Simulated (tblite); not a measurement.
Run report: C$_{3}$H$_{5}$As, molecular dynamics (part 1 of 2)

C$_{3}$H$_{5}$As, SMILES C#CC[AsH2], computed with GFN2-xTB Langevin dynamics, gas phase (tblite 0.8.0).

It belongs to a series of runs on one base structure; here: H on C replaced by ethynyl.

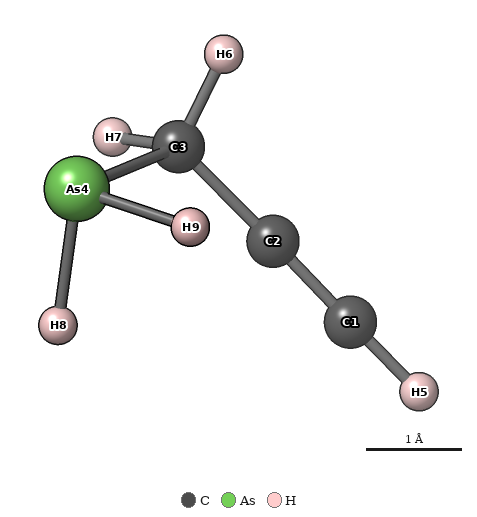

*The input geometry (ball-and-stick view, seen at a tilt; atoms are numbered from 1 in the order of the input).*

Bond lengths as drawn: As–C 2.00 Å, As–H 1.50 Å, C–C 1.20 to 1.44 Å and C–H 1.05 to 1.10 Å.

**Results in brief**

- outcome: finished
- mean temperature over the second half: 200 K
- trajectory: 41 frames kept, 1000 fs
- hardware: 1 CPU thread, shared host
- wall time: 6 s
- peak memory: 0.18 GiB

**Input**
```
{"job": {"kind": "md", "xc": "GFN2-xTB", "basis": "xTB", "temperature": 200, "steps": 2000, "every": 50}, "charge": 0, "multiplicity": 1}
C     -1.833691    -0.135217    -0.719506
C     -0.840914    -0.397558    -0.102100
C      0.371716    -0.671800     0.621625
As     1.746141     0.763047     0.389409
H     -2.713879     0.072061    -1.251370
H      0.159335    -0.767503     1.692450
H      0.808425    -1.617285     0.280634
H      1.545147     0.873286    -1.093472
H      0.771282     1.886963     0.584389
```

The first line tells a small driver script what to run in tblite; the rest is the geometry in Å.

Launch command:
```bash
OMP_NUM_THREADS=1 python <driver script> task.json out
```

**What the program printed**
```
t/fs     T/K      E/eV
    0.0   186.1   -306.09824
   25.0   151.8   -305.96335
   50.0   147.0   -305.93198
   75.0   244.5   -305.98727
  100.0   148.3   -305.92598
  125.0   184.6   -306.00334
  150.0   210.6   -306.02913
  175.0   149.6   -305.88831
  200.0   189.6   -305.91216
  225.0   154.2   -305.85701
  250.0   251.5   -305.98571
  275.0   195.6   -305.93264
  300.0   201.1   -305.94335
  325.0   161.4   -305.89379
  350.0   219.2   -305.91914
  375.0   157.5   -305.89707
  400.0   247.0   -305.96421
  425.0   168.9   -305.97154
  450.0   134.6   -305.96995
  475.0   195.4   -306.01877
  500.0   176.6   -305.98063
  525.0    97.4   -305.98060
  550.0   180.5   -305.97628
  575.0   178.2   -305.93381
  600.0   237.6   -305.94787
  625.0   257.6   -305.93468
  650.0   154.9   -305.88002
  675.0   242.9   -305.96692
  700.0   222.7   -305.91841
  725.0   205.8   -305.89685
  750.0   216.3   -305.92947
  775.0   304.3   -305.95631
  800.0   204.5   -305.87491
  825.0   227.2   -305.95302
  850.0   158.1   -305.92993
  875.0   150.2   -305.92142
  900.0   278.0   -305.96830
  925.0   231.6   -305.93154
  950.0   187.7   -305.94956
  975.0   160.1   -305.87814
 1000.0   133.9   -305.83893
```

**Trajectory as extended XYZ (Å, eV, eV/Å), 41 frames, from step=0 to step=40**
```
9
Properties=species:S:1:pos:R:3:forces:R:3 step=0 time_fs=0.0 energy=-306.09824 temperature=186.1
C    -1.8337   -0.1352   -0.7195    0.0056   0.0018   0.0016
C    -0.8409   -0.3976   -0.1021    0.0009  -0.0031   0.0013
C     0.3717   -0.6718    0.6216    0.0008  -0.0014   0.0005
As    1.7461    0.7630    0.3894   -0.0010  -0.0024   0.0009
H    -2.7139    0.0721   -1.2514    0.0019  -0.0023   0.0035
H     0.1593   -0.7675    1.6924   -0.0067   0.0048  -0.0010
H     0.8084   -1.6173    0.2806   -0.0014  -0.0001  -0.0051
H     1.5451    0.8733   -1.0935    0.0006   0.0012  -0.0020
H     0.7713    1.8870    0.5844   -0.0007   0.0016   0.0003
9
Properties=species:S:1:pos:R:3:forces:R:3 step=1 time_fs=25.0 energy=-305.96335 temperature=151.8
C    -1.9234   -0.1557   -0.6689    1.2270  -0.5702   0.5825
C    -0.9077   -0.4462   -0.0700   -0.5077   0.1624  -0.8798
C     0.3711   -0.6856    0.5765   -0.1540   0.5560   0.4453
As    1.7540    0.7799    0.3960    0.1410  -0.3534   0.4527
H    -2.8148   -0.0617   -1.2282    0.1899   0.1050   0.2779
H     0.1995   -0.8280    1.6584    0.0278  -0.0038  -0.2080
H     0.9498   -1.5380    0.2187   -0.5045  -0.3507  -0.2156
H     1.9626    0.5601   -1.0611   -0.1339   0.1017  -0.2305
H     0.7915    1.8620    0.1659   -0.2856   0.3531  -0.2244
9
Properties=species:S:1:pos:R:3:forces:R:3 step=2 time_fs=50.0 energy=-305.93198 temperature=147.0
C    -1.9862   -0.2095   -0.5194    0.2918  -0.0288   0.1011
C    -0.8906   -0.4082   -0.0669    0.0217  -0.4434  -0.3372
C     0.3704   -0.7058    0.5583    0.5675   0.5907   0.6330
As    1.7693    0.7902    0.3946   -0.8266   0.0713  -0.5344
H    -2.9449   -0.0215   -0.9083    0.1230   0.0295   0.0105
H     0.1554   -0.8292    1.6356    0.2042   0.0265  -0.1577
H     0.9608   -1.5743    0.2434   -0.6867  -0.1495  -0.3011
H     2.0616    0.5463   -1.0880   -0.0373  -0.0970   0.3277
H     0.7081    1.7709   -0.0908    0.3423   0.0006   0.2582
9
Properties=species:S:1:pos:R:3:forces:R:3 step=3 time_fs=75.0 energy=-305.98727 temperature=244.5
C    -2.0018   -0.2519   -0.3236   -1.3494   0.4090  -0.5096
C    -0.8683   -0.4139   -0.0084    0.6723  -0.2835   0.5695
C     0.4138   -0.7065    0.5320    1.1650  -0.4926  -0.6950
As    1.7347    0.7920    0.3817    0.1983   0.1775  -0.2816
H    -2.9654   -0.0076   -0.6709    0.1100  -0.0875   0.0057
H     0.3878   -0.9929    1.5846   -0.2301  -0.1142   0.0028
H     0.8993   -1.5339   -0.0656   -0.4435   0.4498   0.6165
H     1.8674    0.6944   -1.1244    0.0400  -0.0765   0.1280
H     0.7679    1.9014    0.1195   -0.1626   0.0181   0.1636
9
Properties=species:S:1:pos:R:3:forces:R:3 step=4 time_fs=100.0 energy=-305.92598 temperature=148.3
C    -1.9934   -0.2544   -0.2305    1.0746  -0.1696   0.4370
C    -0.8450   -0.4763    0.0894   -1.2777   0.2278   0.0034
C     0.5247   -0.7906    0.4513   -0.4367  -0.7289   0.0021
As    1.7088    0.8167    0.3601    0.2080  -0.3389  -0.1831
H    -3.0125   -0.0531   -0.4454    0.4626  -0.0726  -0.0072
H     0.6257   -1.1179    1.5090   -0.4563  -0.0175  -0.3813
H     0.7680   -1.6800   -0.1881    0.4770   0.7879   0.3996
H     1.6704    0.8204   -1.1358   -0.0924   0.3238  -0.0859
H     0.5653    1.7777    0.4885    0.0408  -0.0120  -0.1846
9
Properties=species:S:1:pos:R:3:forces:R:3 step=5 time_fs=125.0 energy=-306.00334 temperature=184.6
C    -1.9695   -0.2474   -0.0963    0.2101  -0.0795   0.1021
C    -0.8342   -0.5731    0.0797    0.5129  -0.0177   0.5108
C     0.5491   -0.8583    0.3692    0.0894  -0.3948  -1.0677
As    1.6907    0.8065    0.3217   -0.3322   0.1598  -0.0316
H    -2.9705   -0.0312   -0.2119   -0.7245   0.1667  -0.2157
H     0.6711   -1.4368    1.2990   -0.0594   0.3738  -0.1605
H     0.9061   -1.5066   -0.4748    0.0562   0.3173   0.5845
H     1.3951    1.1774   -1.1379   -0.0482  -0.1990   0.3940
H     0.5840    1.7720    0.7648    0.2957  -0.3265  -0.1159
9
Properties=species:S:1:pos:R:3:forces:R:3 step=6 time_fs=150.0 energy=-306.02913 temperature=210.6
C    -1.9003   -0.2145   -0.0222   -1.0636   0.3421  -0.3892
C    -0.7773   -0.5936    0.1184    0.4345  -0.0580  -0.2975
C     0.6229   -0.9025    0.2537   -0.3368  -0.1072  -0.1107
As    1.6932    0.7685    0.2643    0.4021  -0.1057   0.0804
H    -2.8961    0.0930   -0.2486    0.5255  -0.2404   0.3104
H     0.7434   -1.4194    1.1980    0.3270  -0.1648   0.3811
H     0.9658   -1.5736   -0.5402   -0.0646   0.0379  -0.0638
H     1.0251    1.3918   -0.9052   -0.0850  -0.0269  -0.3059
H     0.6807    1.4338    1.0974   -0.1390   0.3230   0.3952
9
Properties=species:S:1:pos:R:3:forces:R:3 step=7 time_fs=175.0 energy=-305.88831 temperature=149.6
C    -1.8092   -0.1793   -0.0344    2.5049  -1.1455   0.5762
C    -0.6863   -0.6359    0.1401   -2.5092   0.8271  -0.7575
C     0.7059   -0.9928    0.2617   -0.9587   1.3344   0.7596
As    1.7083    0.7426    0.2138    0.1297   0.2714   0.1627
H    -2.8117    0.1129   -0.0349   -0.1650   0.0419  -0.1012
H     0.7813   -1.5397    1.1822    0.5052  -0.2240   0.6401
H     1.0898   -1.5772   -0.5234    0.2270  -0.8399  -1.1667
H     0.6128    1.4358   -0.5699    0.2931  -0.0515   0.1087
H     1.1504    1.3485    1.4959   -0.0269  -0.2139  -0.2218
9
Properties=species:S:1:pos:R:3:forces:R:3 step=8 time_fs=200.0 energy=-305.91216 temperature=189.6
C    -1.7558   -0.2133    0.0032   -0.5815   0.1355  -0.2824
C    -0.6942   -0.7250    0.1973    0.6683  -0.0576  -0.0532
C     0.7154   -0.9910    0.3158   -0.1499   0.2347   1.2550
As    1.7173    0.7300    0.1712    0.7720   0.0360  -0.0913
H    -2.7020    0.1509   -0.2655   -0.1431  -0.1066   0.2043
H     0.9932   -1.4116    1.3163   -0.2981   0.1675  -0.5771
H     1.0716   -1.6750   -0.4275    0.0676  -0.4322  -0.5748
H     0.6290    1.6501   -0.2484   -0.2431  -0.0910  -0.0421
H     1.4780    1.1094    1.5910   -0.0923   0.1138   0.1616
9
Properties=species:S:1:pos:R:3:forces:R:3 step=9 time_fs=225.0 energy=-305.85701 temperature=154.2
C    -1.8522   -0.3357    0.0465   -0.3705  -0.0100   0.2874
C    -0.7444   -0.7611    0.2083    0.2777   0.1105   0.6460
C     0.6555   -1.0259    0.3583    1.1141  -0.8039  -0.7843
As    1.7261    0.7285    0.1521   -0.5833  -0.4683   0.1356
H    -2.8637   -0.0495    0.0705    0.0494  -0.0804  -0.2465
H     1.0222   -1.4833    1.3216   -0.8036   0.3217  -0.7766
H     0.9282   -1.7538   -0.4871    0.0216   0.8538   0.9581
H     0.4590    1.4518   -0.2392    0.3520   0.1189   0.0641
H     1.5204    1.1330    1.6072   -0.0573  -0.0423  -0.2839
9
Properties=species:S:1:pos:R:3:forces:R:3 step=10 time_fs=250.0 energy=-305.98571 temperature=251.5
C    -1.9443   -0.5880    0.1385    0.5463   0.0582  -0.1097
C    -0.7490   -0.7007    0.1810   -0.2522  -0.3151   0.4945
C     0.6668   -0.9719    0.2679   -0.1346  -0.4207  -0.7936
As    1.7175    0.7188    0.1514    0.5601  -0.1776   0.5736
H    -2.9640   -0.4196   -0.0056   -0.2318   0.0485   0.0546
H     0.9906   -1.5096    1.1796   -0.3648   0.2078  -0.2989
H     0.8750   -1.6328   -0.6176    0.2325   0.4380   0.5940
H     0.6965    1.5366   -0.4879   -0.5200   0.2307  -0.5078
H     1.1601    1.2388    1.4569    0.1645  -0.0698  -0.0066
9
Properties=species:S:1:pos:R:3:forces:R:3 step=11 time_fs=275.0 energy=-305.93264 temperature=195.6
C    -1.9801   -0.7137    0.1909   -0.7422   0.1449   0.2283
C    -0.7838   -0.6829    0.1465    1.1217  -0.5956  -0.2152
C     0.6821   -0.9032    0.1545   -1.6617   0.4026   0.2910
As    1.7237    0.7447    0.1503    0.1685   0.6816  -0.6593
H    -3.0425   -0.6650    0.3180    0.7553   0.0508  -0.2236
H     0.8688   -1.4429    1.0622    0.3118  -0.3075   0.8075
H     1.0291   -1.5516   -0.6275   -0.1146  -0.2420  -0.7731
H     0.7628    1.4741   -0.8216    0.3854  -0.2020   0.3780
H     1.0360    1.3792    1.3029   -0.2243   0.0673   0.1664
9
Properties=species:S:1:pos:R:3:forces:R:3 step=12 time_fs=300.0 energy=-305.94335 temperature=201.1
C    -1.9890   -0.7584    0.2273    0.2853   0.0333  -0.0928
C    -0.8057   -0.8075    0.1196    1.1180   0.1418  -0.3316
C     0.6290   -0.9252    0.1039   -0.1837   0.8023   0.2232
As    1.7393    0.7836    0.1320   -0.3888  -0.3037   0.4676
H    -3.0054   -0.7451    0.1993   -1.3955   0.0746   0.0899
H     0.8552   -1.5200    0.9734    0.5624  -0.1694   0.5440
H     0.9896   -1.4495   -0.7525    0.0358  -0.5573  -0.8138
H     1.0817    1.5096   -1.0181   -0.2045  -0.1700   0.1804
H     0.8038    1.4047    1.1512    0.1710   0.1484  -0.2670
9
Properties=species:S:1:pos:R:3:forces:R:3 step=13 time_fs=325.0 energy=-305.89379 temperature=161.4
C    -1.9778   -0.8067    0.2439   -0.1939  -0.0793   0.1564
C    -0.7875   -0.9531    0.1156   -2.0218   1.0216   0.0736
C     0.6109   -0.9237    0.0161    1.4602  -0.3814  -0.0850
As    1.7346    0.7914    0.1583   -0.8227  -0.2735   0.2575
H    -3.0372   -0.7689    0.4157    0.8560  -0.1166  -0.2318
H     0.9345   -1.6494    0.7757    0.5389   0.1534  -0.0112
H     0.9337   -1.3012   -0.9648   -0.0198  -0.1340   0.0242
H     1.0303    1.4308   -0.9872    0.0418   0.0259  -0.2842
H     0.7707    1.5842    1.0170    0.1613  -0.2162   0.1005
9
Properties=species:S:1:pos:R:3:forces:R:3 step=14 time_fs=350.0 energy=-305.91914 temperature=219.2
C    -1.9467   -0.8887    0.2550    1.5259   0.1326  -0.2800
C    -0.7470   -0.8529    0.1141    0.0896  -0.3022  -0.3305
C     0.7045   -0.9707   -0.1446   -0.7293  -0.2388   0.6534
As    1.6857    0.8236    0.1795   -0.3474  -0.6841  -0.7341
H    -2.9836   -0.8522    0.3152   -0.3699   0.0323   0.1681
H     1.1201   -1.6995    0.6054   -0.2219   0.5283  -0.5444
H     0.8503   -1.4196   -1.1637    0.0595   0.6527   0.7515
H     0.9777    1.5005   -0.9723    0.1866  -0.0489  -0.0021
H     0.6329    1.4186    1.0316   -0.1931  -0.0718   0.3181
9
Properties=species:S:1:pos:R:3:forces:R:3 step=15 time_fs=375.0 energy=-305.89707 temperature=157.5
C    -1.8014   -0.9494    0.2448   -1.5110   0.0815   0.3835
C    -0.6351   -0.8478    0.0318    1.5299  -0.4942  -0.0961
C     0.8123   -0.8903   -0.2080   -1.3720  -1.1075  -1.1639
As    1.5856    0.8240    0.1674    1.1718   0.9559   0.9653
H    -2.8443   -0.9409    0.4741    0.6202   0.0056  -0.2096
H     1.2849   -1.7472    0.3396   -0.3184   0.7471  -0.2910
H     0.9246   -1.0836   -1.3199    0.1542   0.0174   0.9160
H     0.8299    1.6883   -0.7621   -0.4164  -0.0610  -0.3315
H     0.6293    1.2312    1.2765    0.1416  -0.1448  -0.1728
9
Properties=species:S:1:pos:R:3:forces:R:3 step=16 time_fs=400.0 energy=-305.96421 temperature=247.0
C    -1.7527   -0.9590    0.1928    0.2218   0.0733  -0.0691
C    -0.5990   -0.9613   -0.0963    0.6717   0.1543  -0.1530
C     0.8182   -0.9550   -0.3231   -0.2261   0.2047   0.2108
As    1.5503    0.9046    0.1614   -0.6385  -0.5902  -0.6451
H    -2.7474   -0.8809    0.3936   -1.3458  -0.0344   0.2566
H     1.2096   -1.7163    0.3455    0.5505  -0.0601   0.1125
H     1.0009   -1.2573   -1.3542    0.3185   0.2222  -0.0887
H     0.4025    1.5553   -0.6373    0.4450  -0.0605   0.3132
H     0.6990    0.9404    1.3891    0.0028   0.0906   0.0629
9
Properties=species:S:1:pos:R:3:forces:R:3 step=17 time_fs=425.0 energy=-305.97154 temperature=168.9
C    -1.7813   -0.9887    0.0834   -0.7336  -0.0837  -0.1628
C    -0.5995   -1.0411   -0.1348   -1.0730   0.4373   0.0237
C     0.7954   -0.8722   -0.3620    0.1325   0.2647   1.2789
As    1.5301    0.9194    0.1332   -0.1277   0.3492  -0.0694
H    -2.8591   -1.0186    0.1661    1.1254  -0.0618   0.0446
H     1.3170   -1.5208    0.3359    0.3670  -0.5373  -0.1156
H     1.0556   -1.0744   -1.3730    0.2895  -0.3075  -0.8457
H     0.2983    1.6563   -0.2657   -0.0354   0.1882  -0.2370
H     0.9724    0.9918    1.5252    0.0552  -0.2491   0.0833
9
Properties=species:S:1:pos:R:3:forces:R:3 step=18 time_fs=450.0 energy=-305.96995 temperature=134.6
C    -1.8457   -0.9897    0.0006    1.8385  -0.0770   0.0792
C    -0.6414   -0.9685   -0.1124   -0.4837  -0.0278   0.1138
C     0.7966   -0.8802   -0.3554   -1.0093   0.2657   0.3658
As    1.5241    0.9418    0.1173   -0.0416  -0.2417   0.6370
H    -2.8193   -1.1456    0.3117   -0.6805   0.0470  -0.0448
H     1.3161   -1.6951    0.1883   -0.1115   0.5172  -0.2654
H     0.9339   -0.9702   -1.4199    0.3164  -0.3151  -0.5428
H     0.3482    1.7959   -0.2639   -0.0760  -0.2454  -0.2123
H     0.9104    0.8826    1.5072    0.2477   0.0770  -0.1306
9
Properties=species:S:1:pos:R:3:forces:R:3 step=19 time_fs=475.0 energy=-306.01877 temperature=195.4
C    -1.8480   -1.0286    0.0188   -0.8044   0.2028   0.0441
C    -0.6677   -0.9355   -0.1425    0.7987   0.0502   0.1262
C     0.7623   -0.8325   -0.3824   -0.3173  -0.2169   0.0857
As    1.5224    0.9648    0.1172    0.3499  -0.3985  -0.3773
H    -2.9046   -0.9988    0.1213    0.4671  -0.1547   0.0154
H     1.3372   -1.5941    0.1982   -0.4101   0.3140  -0.5063
H     0.8682   -0.9825   -1.4711    0.4224  -0.0579   0.3158
H     0.3973    1.7125   -0.5080   -0.2096   0.1237   0.1796
H     0.9220    0.9478    1.4737   -0.2967   0.1373   0.1168
9
Properties=species:S:1:pos:R:3:forces:R:3 step=20 time_fs=500.0 energy=-305.98063 temperature=176.6
C    -1.8812   -0.9967   -0.0049   -0.8019  -0.3680   0.2901
C    -0.7019   -0.9069   -0.1386    0.4640   0.1111  -0.0128
C     0.6843   -0.7371   -0.3986    0.6622  -0.2495  -0.4078
As    1.5082    0.9980    0.0890   -0.2627   0.6608  -0.4140
H    -2.8532   -1.3087    0.2169   -0.2942   0.2019  -0.0465
H     1.2691   -1.4420    0.2021   -0.0915  -0.3429  -0.0756
H     0.8625   -0.9712   -1.4775    0.1218   0.2765   0.5817
H     0.3974    1.8149   -0.5861    0.3177  -0.0993   0.2900
H     0.8585    1.2024    1.4400   -0.1155  -0.1905  -0.2051
```

Hardware used: one thread of Arm Neoverse V1. The machine was shared with other jobs.
